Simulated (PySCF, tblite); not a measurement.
# C8H11Ga: geometry, infrared bands and NMR shifts

Aim: predict the infrared bands and NMR shifts of C8H11Ga (`C#CC[C](C)(C)[GaH][C]#C`).

The runs use tblite 0.8.0 and PySCF 2.14.0, with density-fitted response routines of our own; the level of theory stands in each step. All values are computed, except where a source is named. Atoms count from 0, in the outputs and in this text.

### Step 1. Starting geometry

20 atoms, charge 0, multiplicity 1; geometry from: force field or distance geometry start.

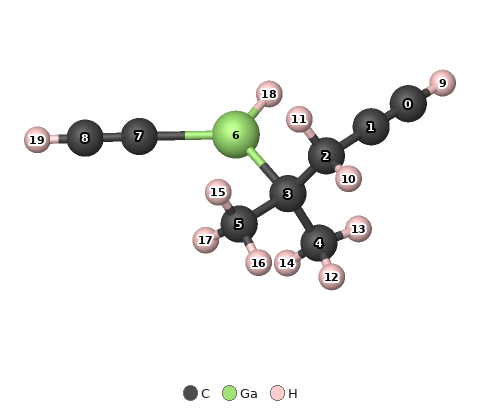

The starting geometry (carbon dark grey, gallium green, hydrogen pink), atoms numbered.

### Step 2. Geometry optimisation with GFN2-xTB

What the job is given:

```
{"job": {"kind": "relax", "xc": "GFN2-xTB", "basis": "xTB"}, "charge": 0, "multiplicity": 1}
C     -2.809900     2.023400    -0.573300
C     -2.025400     1.174600    -0.935000
C     -1.082400     0.134300    -1.344800
C     -0.365600    -0.381000    -0.171100
C     -1.226200    -1.002700     0.906500
C      0.661300    -1.455300    -0.554300
Ga     0.933700     1.084000     0.233800
C      3.080300     0.804800     0.397800
C      4.284400     0.638300     0.501100
H     -3.536000     2.775100    -0.271900
H     -1.615300    -0.631700    -1.947800
H     -0.359500     0.625000    -2.039500
H     -1.583900    -1.966300     0.517100
H     -2.084300    -0.398800     1.191700
H     -0.601900    -1.184700     1.803000
H      1.241900    -1.137000    -1.421500
H      0.132500    -2.400300    -0.691100
H      1.331700    -1.543400     0.353100
H      0.276800     2.355100     0.606700
H      5.342700     0.497400     0.616900
```

Launch:

```sh
> OMP_NUM_THREADS=1 python probes_run.py task.json out
```

This one command runs all jobs of the session in turn.

Standard output:

```text
step      E/eV     max force
  0    -645.36842    2.427
  1    -645.60556    1.674
  2    -645.63678    5.224
  3    -645.80759    0.869
  4    -645.85747    1.355
  5    -645.90463    1.958
  6    -645.95742    0.951
  7    -646.00948    0.853
  8    -646.07553    1.405
  9    -646.11533    0.964
 10    -646.13844    0.400
 11    -646.15433    0.502
 12    -646.17125    0.633
 13    -646.18403    0.421
 14    -646.19306    0.319
 15    -646.20074    0.323
 16    -646.20716    0.422
 17    -646.21084    0.256
 18    -646.21320    0.122
 19    -646.21558    0.216
 20    -646.21867    0.343
 21    -646.22219    0.295
 22    -646.22528    0.144
 23    -646.22822    0.165
 24    -646.23183    0.306
 25    -646.23590    0.356
 26    -646.23946    0.230
 27    -646.24188    0.104
 28    -646.24362    0.155
 29    -646.24544    0.203
 30    -646.24770    0.186
 31    -646.25007    0.147
 32    -646.25201    0.128
 33    -646.25363    0.146
 34    -646.25538    0.137
 35    -646.25734    0.115
 36    -646.25941    0.127
 37    -646.26152    0.121
 38    -646.26362    0.116
 39    -646.26559    0.118
 40    -646.26716    0.096
 41    -646.26820    0.080
 42    -646.26898    0.065
 43    -646.26982    0.062
 44    -646.27079    0.077
 45    -646.27171    0.101
 46    -646.27253    0.096
 47    -646.27342    0.082
 48    -646.27467    0.104
 49    -646.27644    0.143
 50    -646.27831    0.173
 51    -646.27972    0.102
 52    -646.28086    0.080
 53    -646.28226    0.152
 54    -646.28411    0.183
 55    -646.28620    0.161
 56    -646.28742    0.107
 57    -646.28833    0.068
 58    -646.28909    0.114
 59    -646.28992    0.175
 60    -646.29065    0.128
 61    -646.29137    0.069
 62    -646.29201    0.062
 63    -646.29259    0.090
 64    -646.29340    0.127
 65    -646.29431    0.119
 66    -646.29511    0.101
 67    -646.29577    0.104
 68    -646.29641    0.127
 69    -646.29714    0.156
 70    -646.29808    0.139
 71    -646.29917    0.226
 72    -646.30022    0.113
 73    -646.30145    0.153
 74    -646.30297    0.102
 75    -646.30366    0.074
 76    -646.30477    0.069
 77    -646.30546    0.067
 78    -646.30637    0.094
 79    -646.30729    0.095
 80    -646.30804    0.057
 81    -646.30848    0.047
 82    -646.30874    0.054
 83    -646.30898    0.044
 84    -646.30938    0.063
 85    -646.30984    0.044
 86    -646.31013    0.035
 87    -646.31034    0.028
 88    -646.31053    0.031
 89    -646.31074    0.077
 90    -646.31103    0.069
 91    -646.31151    0.042
 92    -646.31184    0.049
 93    -646.31219    0.049
 94    -646.31259    0.049
 95    -646.31302    0.069
 96    -646.31348    0.048
 97    -646.31394    0.046
 98    -646.31440    0.055
 99    -646.31482    0.051
100    -646.31528    0.124
101    -646.31591    0.070
102    -646.31698    0.086
103    -646.31855    0.073
104    -646.31982    0.069
105    -646.32071    0.103
106    -646.32160    0.148
107    -646.32264    0.109
108    -646.32386    0.180
109    -646.32506    0.061
110    -646.32605    0.172
111    -646.32706    0.136
112    -646.32851    0.254
113    -646.32881    0.360
114    -646.33253    0.083
115    -646.33436    0.102
116    -646.33712    0.366
117    -646.33921    0.099
118    -646.34072    0.125
119    -646.34187    0.153
120    -646.34322    0.116
121    -646.34404    0.126
122    -646.34510    0.071
123    -646.34586    0.260
124    -646.34662    0.096
125    -646.34762    0.118
126    -646.34866    0.162
127    -646.34988    0.141
128    -646.35157    0.099
129    -646.35362    0.175
130    -646.35574    0.105
131    -646.35795    0.167
132    -646.36070    0.185
133    -646.36328    0.133
134    -646.36465    0.331
135    -646.36819    0.191
136    -646.37120    0.121
137    -646.37717    0.175
138    -646.38011    0.187
139    -646.38463    0.167
140    -646.38717    0.114
141    -646.38813    0.230
142    -646.38959    0.164
143    -646.39059    0.108
144    -646.39214    0.067
145    -646.39510    0.062
146    -646.39624    0.065
147    -646.39754    0.100
148    -646.39898    0.101
149    -646.40081    0.167
150    -646.40252    0.133
151    -646.40415    0.089
152    -646.40562    0.120
153    -646.40661    0.118
154    -646.40733    0.123
155    -646.40797    0.080
156    -646.40870    0.093
157    -646.40962    0.112
158    -646.41079    0.106
159    -646.41205    0.083
160    -646.41310    0.066
161    -646.41367    0.085
162    -646.41427    0.126
163    -646.41503    0.091
164    -646.41598    0.132
165    -646.41680    0.139
166    -646.41744    0.084
167    -646.41779    0.053
168    -646.41802    0.032
169    -646.41823    0.035
170    -646.41841    0.025
171    -646.41854    0.023
172    -646.41865    0.029
173    -646.41874    0.027
174    -646.41882    0.017
175    -646.41889    0.026
176    -646.41896    0.035
177    -646.41904    0.039
178    -646.41911    0.037
179    -646.41917    0.031
180    -646.41924    0.025
181    -646.41932    0.023
182    -646.41940    0.019
183    -646.41949    0.021
184    -646.41957    0.020
185    -646.41964    0.025
186    -646.41969    0.019
187    -646.41972    0.014
188    -646.41975    0.012
189    -646.41978    0.018
190    -646.41983    0.025
191    -646.41988    0.020
192    -646.41992    0.012
193    -646.41995    0.012
194    -646.41998    0.015
195    -646.42002    0.018
196    -646.42006    0.013
197    -646.42008    0.010
198    -646.42010    0.009
```

Step by step: (not every step is listed)

```
step  energy from step 0 (eV)  largest force (eV/Å)
   0                   0.0000                2.4271
   1                  -0.2371                1.6744
   2                  -0.2684                5.2236
   3                  -0.4392                0.8694
   4                  -0.4891                1.3547
   5                  -0.5362                1.9583
   6                  -0.5890                0.9512
   7                  -0.6411                0.8527
   8                  -0.7071                1.4050
  26                  -0.8710                0.2299
  44                  -0.9024                0.0772
  62                  -0.9236                0.0617
  80                  -0.9396                0.0567
  98                  -0.9460                0.0552
 116                  -0.9687                0.3664
 134                  -0.9962                0.3310
 152                  -1.0372                0.1205
 170                  -1.0500                0.0251
 188                  -1.0513                0.0117
 193                  -1.0515                0.0121
 194                  -1.0516                0.0149
 195                  -1.0516                0.0182
 196                  -1.0516                0.0135
 197                  -1.0517                0.0100
 198                  -1.0517                0.0092
```

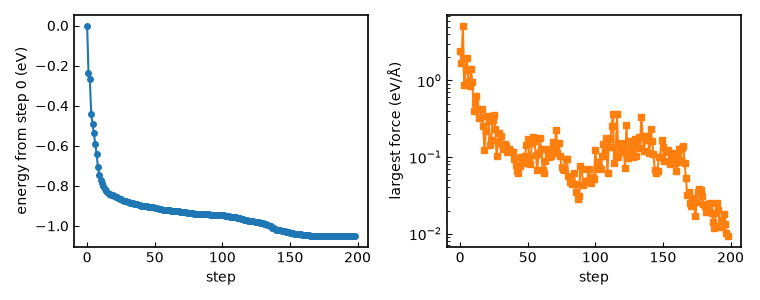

Energy and force, step by step.

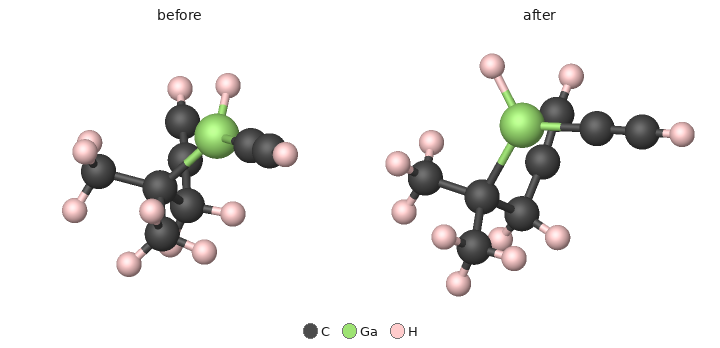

The geometry before (left) and after (right).

Close pairs (by a distance rule), those that changed most:

```
   bond  before (Å)  after (Å)  change (Å)
 Ga6–C7       2.171      1.968      -0.203
Ga6–H18       1.479      1.576      +0.097
  C2–C3       1.469      1.551      +0.083
 C3–Ga6       2.000      2.075      +0.075
 C5–H17       1.132      1.090      -0.041
  C0–H9       1.088      1.054      -0.034
 C2–H11       1.116      1.096      -0.021
 C8–H19       1.074      1.056      -0.018
```

The end geometry stands in the next job.

### Step 3. Infrared spectrum with GFN2-xTB

What the job is given:

```
{"job": {"kind": "ir", "xc": "GFN2-xTB", "basis": "xTB"}, "charge": 0, "multiplicity": 1}
C     -1.249840     2.373746    -0.490788
C     -1.117392     1.285653    -0.995339
C     -0.788307    -0.075348    -1.352586
C     -0.289004    -0.769637    -0.058329
C     -1.486343    -1.133375     0.820195
C      0.501846    -2.023089    -0.428251
Ga     0.685005     0.807269     0.873586
C      2.312478     1.616237     0.118905
C      3.329438     2.073556    -0.348306
H     -1.496472     3.360400    -0.215060
H     -1.651508    -0.590984    -1.786123
H      0.017289    -0.054764    -2.094954
H     -2.147042    -1.852012     0.329003
H     -2.063450    -0.234625     1.058536
H     -1.140914    -1.570314     1.760076
H      1.404370    -1.757258    -0.983013
H     -0.097457    -2.696080    -1.046264
H      0.802350    -2.561039     0.471030
H      0.256423     1.326781     2.298479
H      4.213381     2.485560    -0.753226
```

Standard output:

```text
mode    cm-1     km/mol
  1      40.2      0.02
  2      44.2      0.05
  3      70.0      4.64
  4      97.6      3.41
  5     136.7      1.29
  6     157.4      4.39
  7     173.9      5.94
  8     217.3     17.40
  9     225.1      3.62
 10     229.4      3.40
 11     249.3      6.56
 12     286.9      0.42
 13     329.3     19.39
 14     350.0     45.76
 15     371.4     73.53
 16     428.6     46.35
 17     482.6     16.74
 18     521.3      2.71
 19     555.8    248.53
 20     624.8     37.96
 21     651.2     28.01
 22     679.8     33.87
 23     680.3     46.78
 24     843.1      3.81
 25     908.9      0.90
 26     956.4      4.33
 27     963.2      0.39
 28     996.7      3.77
 29    1018.9      5.59
 30    1100.2      1.65
 31    1153.6      8.30
 32    1183.6      7.72
 33    1206.0     14.70
 34    1271.3      8.15
 35    1398.2      2.85
 36    1412.9      0.97
 37    1431.5      4.74
 38    1480.4      0.53
 39    1487.7      1.94
 40    1497.0      2.56
 41    1497.9      2.81
 42    1573.1    562.27
 43    2133.1     26.59
 44    2214.8     36.33
 45    2917.4     29.29
 46    2931.4     25.68
 47    2948.5     26.99
 48    2959.5     18.38
 49    2964.6    140.23
 50    2973.4     11.32
 51    2975.3     46.47
 52    3002.3     32.58
 53    3308.9      5.72
 54    3336.6     15.41
```

Which atoms move in the most intense modes:

```
cm⁻¹  km/mol                       atoms
 350    45.8           H18 28 %, C5 15 %
 371    73.5                    H18 42 %
 429    46.4  C8 33 %, C7 30 %, Ga6 23 %
 556   248.5                    H18 87 %
 680    46.8           H19 81 %, C8 17 %
1573   562.3                    H18 97 %
2965   140.2          H16 65 %, H12 19 %
2975    46.5                    H15 77 %
```

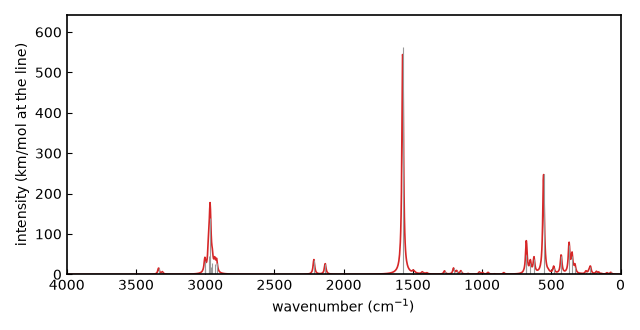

The infrared spectrum from these modes, unscaled. Lines are broadened to a width of 14 cm⁻¹ (Lorentzian).

### Step 4. Nuclear shieldings: PBE0/pcSseg-1

Same as in step 3 but for these lines:

```diff
@@ -1,2 +1,2 @@
-{"job": {"kind": "ir", "xc": "GFN2-xTB", "basis": "xTB"}, "charge": 0, "multiplicity": 1}
+{"job": {"kind": "nmr", "xc": "PBE0", "basis": "pcSseg-1"}, "charge": 0, "multiplicity": 1}
 C     -1.249840     2.373746    -0.490788
```

With the program's defaults for keys left out, this is: GIAO PBE0/pcSseg-1 NMR shielding, non-relativistic, gas phase.

Standard output:

```text
coarse grid: 76048 points
cycle   1  E = -2235.1625194286  dE =  3.953e-01  |g| = 1.085e+00  |ddm| = 4.306e+00
cycle   2  E = -2235.1014861181  dE =  6.103e-02  |g| = 1.260e+00  |ddm| = 1.703e+00
cycle   3  E = -2235.2991974137  dE = -1.977e-01  |g| = 1.079e-01  |ddm| = 9.939e-01
cycle   4  E = -2235.3002050255  dE = -1.008e-03  |g| = 6.237e-02  |ddm| = 1.374e-01
cycle   5  E = -2235.3010644285  dE = -8.594e-04  |g| = 2.346e-02  |ddm| = 6.177e-02
cycle   6  E = -2235.3011977917  dE = -1.334e-04  |g| = 4.935e-03  |ddm| = 2.105e-02
cycle   7  E = -2235.3012031807  dE = -5.389e-06  |g| = 1.733e-03  |ddm| = 5.563e-03
final grid: 162048 points
cycle   8  E = -2235.3012380958  dE =  1.014e-06  |g| = 2.711e-03  |ddm| = 5.404e-03
cycle   9  E = -2235.3012338753  dE =  4.220e-06  |g| = 4.870e-03  |ddm| = 6.537e-03
cycle  10  E = -2235.3012398364  dE = -5.961e-06  |g| = 7.497e-04  |ddm| = 4.039e-03
cycle  11  E = -2235.3012399770  dE = -1.406e-07  |g| = 6.450e-05  |ddm| = 6.316e-04
cycle  12  E = -2235.3012399781  dE = -1.048e-09  |g| = 1.033e-05  |ddm| = 7.909e-05
cycle  13  E = -2235.3012399781  dE = -1.273e-11  |g| = 5.508e-06  |ddm| = 1.121e-05
converged SCF energy = -2235.3012399781

GIAO shielding tensors (ppm)
atom      isotropic    diamagn.    paramagn.     s11        s22        s33       span
  0 C      107.845     259.464    -151.620     34.893     46.335    242.306    207.414
  1 C       88.605     263.234    -174.629    -17.442      0.774    282.483    299.925
  2 C      155.073     253.774     -98.701    142.748    148.558    173.914     31.166
  3 C      149.916     249.783     -99.867    139.300    152.195    158.254     18.954
  4 C      156.786     247.309     -90.523    135.119    152.394    182.844     47.725
  5 C      157.422     245.167     -87.745    140.571    146.392    185.301     44.730
  6 Ga    1406.550    2638.371   -1231.821   1331.133   1394.406   1494.112    162.979
  7 C       87.621     264.142    -176.521    -14.691    -11.195    288.749    303.440
  8 C       82.400     261.457    -179.057     -1.282      0.681    247.800    249.082
  9 H       29.598      33.228      -3.630     23.994     25.025     39.775     15.780
 10 H       29.965      29.659       0.306     25.969     27.999     35.928      9.958
 11 H       28.909      31.328      -2.419     25.528     27.739     33.460      7.932
 12 H       30.824      30.581       0.243     27.225     27.844     37.403     10.177
 13 H       29.373      30.768      -1.395     24.846     28.999     34.275      9.428
 14 H       30.165      30.742      -0.577     25.909     27.958     36.629     10.719
 15 H       29.950      30.404      -0.454     24.697     29.158     35.994     11.298
 16 H       30.687      29.985       0.702     27.096     27.879     37.086      9.990
 17 H       30.482      30.145       0.337     26.565     27.599     37.282     10.717
 18 H       26.135      28.650      -2.515     20.475     21.341     36.588     16.112
 19 H       29.727      33.476      -3.749     24.383     24.667     40.131     15.748
```

It took 2.1 min on 1 thread of Arm Neoverse N1, shared host; peak memory 1.1 GiB.

The references, computed at this level on geometries of the same kind, shield at (ppm): ¹H TMS 31.72, ¹³C TMS 186.9. Their shielding less the atom's gives the shift. The references are single molecules in the gas phase. Atoms listed in one row are averaged.

```
                       atoms                                environment  σ (ppm)  δ (ppm)
                          C8                     terminal alkyne carbon     82.4    104.5
                          C7                              alkyne carbon     87.6     99.3
                          C1                              alkyne carbon     88.6     98.3
                          C0                     terminal alkyne carbon    107.8     79.1
                          C3  fully substituted sp3 carbon bonded to Ga    149.9     37.0
                          C2                        propargylic sp3 CH2    155.1     31.9
                      C4, C5                              methyl carbon    157.1     29.8
                         H18             hydrogen on a Ga bonded to 2 C    26.13     5.58
                    H10, H11          hydrogen on a propargylic sp3 CH2    29.44     2.28
                          H9       hydrogen on a terminal alkyne carbon    29.60     2.12
                         H19       hydrogen on a terminal alkyne carbon    29.73     1.99
H12, H13, H14, H15, H16, H17                hydrogen on a methyl carbon    30.25     1.47
                         Ga6                        Ga bonded to 2 C, H     1407        –
```

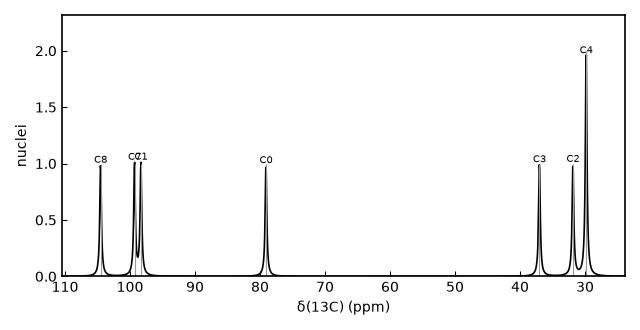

¹³C lines at the computed shifts, without couplings. Lines are broadened to a width of 0.30 ppm (Lorentzian).

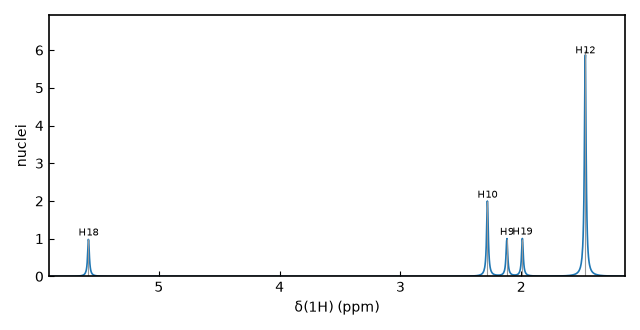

¹H lines at the computed shifts, without couplings. Lines are broadened to a width of 0.02 ppm (Lorentzian).

Charges from the same density, by scheme (e):

```
 atoms  Mulliken    IAO  Hirshfeld  ESP fit
    C0     -0.25  -0.24      -0.08    -0.46
    C1      0.03   0.01       0.00     0.07
    C2     -0.03  -0.27      -0.06    -0.20
    C3     -0.88  -0.18      -0.07     0.24
C4, C5     -0.14  -0.41      -0.13    -0.45
   Ga6      0.82   0.60       0.41     0.64
    C7     -0.21  -0.30      -0.22    -0.31
    C8     -0.27  -0.22      -0.12    -0.33
```

Hirshfeld charges:

C0 -0.08; C1 0.00; C2 -0.06; C3 -0.07; C4 -0.13; C5 -0.12; Ga6 0.41; C7 -0.22; C8 -0.12; H9 0.10; H10 0.05; H11 0.06; H12 0.03; H13 0.03; H14 0.04; H15 0.04; H16 0.04; H17 0.04; H18 -0.13; H19 0.09

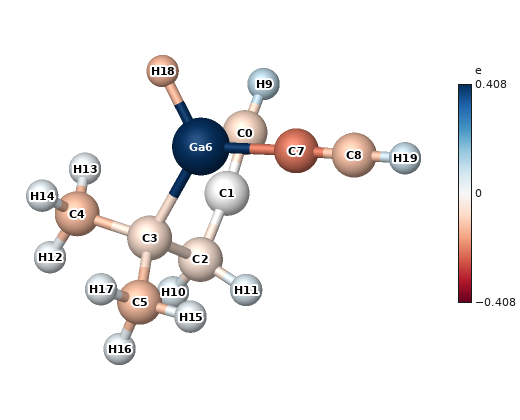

Hirshfeld charges, as colours on the atoms.

Mayer bond orders: C0–C1 2.50, C1–C2 1.10, C2–C3 0.94, C3–C4 1.00, C3–C5 1.04, C3–Ga6 0.71, Ga6–C7 0.74, C7–C8 2.64.

The fields below are evaluated on a grid from the run's orbitals.

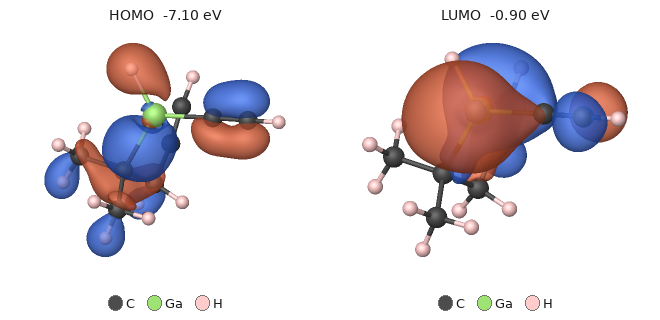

Frontier orbitals at PBE0/pcSseg-1; each surface holds 70 % of the orbital's density, blue and red mark the sign.

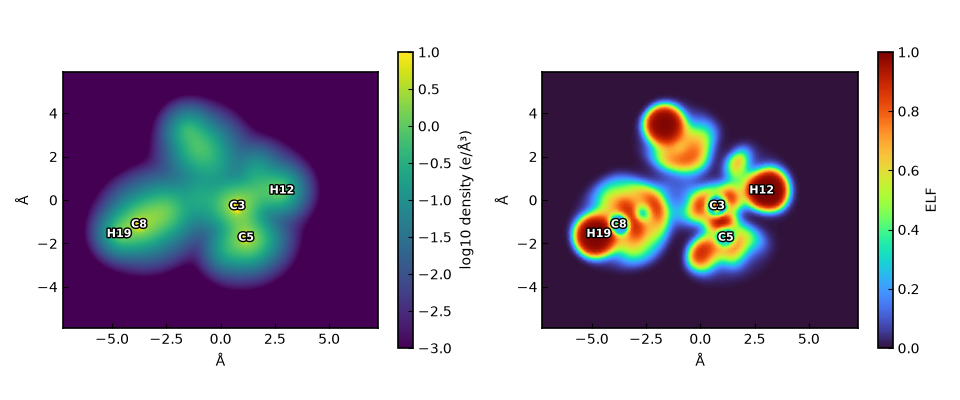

Density (left) and ELF (right) in a plane through or near 5 of the atoms.

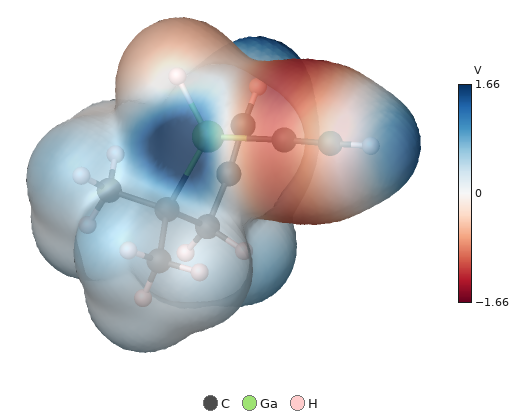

Electrostatic potential on the surface of density 0.002 e/bohr³; red is low, blue high. It runs from -1.14 V near C7 to 1.66 V near Ga6.

### Step 5. Results

```
                                                               quantity                                          value
                              strongest single infrared mode (GFN2-xTB)                          1573 cm⁻¹, 562 km/mol
                                           zero-point energy (GFN2-xTB)                                  93.9 kcal/mol
¹³C shifts against TMS (PBE0/pcSseg-1, means over atoms taken as alike)  104.5, 99.3, 98.3, 79.1, 37.0, 31.9, 29.8 ppm
 ¹H shifts against TMS (PBE0/pcSseg-1, means over atoms taken as alike)               5.58, 2.28, 2.12, 1.99, 1.47 ppm
                                       shieldings of Ga (PBE0/pcSseg-1)                                 Ga6 1406.6 ppm
                                  surface potential, least and greatest                             -1.14 V and 1.66 V
```

**Reading.** The optimisation took 198 steps and gained 1.052 eV; among the close pairs (by a distance rule), Ga6–C7 changed most, from 2.171 to 1.968 Å. All 54 modes are real, so the xTB geometry is a minimum. The strongest single mode, at 1573 cm⁻¹, moves mainly H18. Unscaled tight-binding wavenumbers are off by several per cent, some by more. Its intensities can rank the bands wrongly. By nearest atom (PBE0/pcSseg-1), the HOMO sits on C3 30 %; H18 13 % and the LUMO on Ga6 38 %; H18 12 %. Spin-orbit coupling is left out, which matters for shieldings and couplings at and beside the heavy atoms.
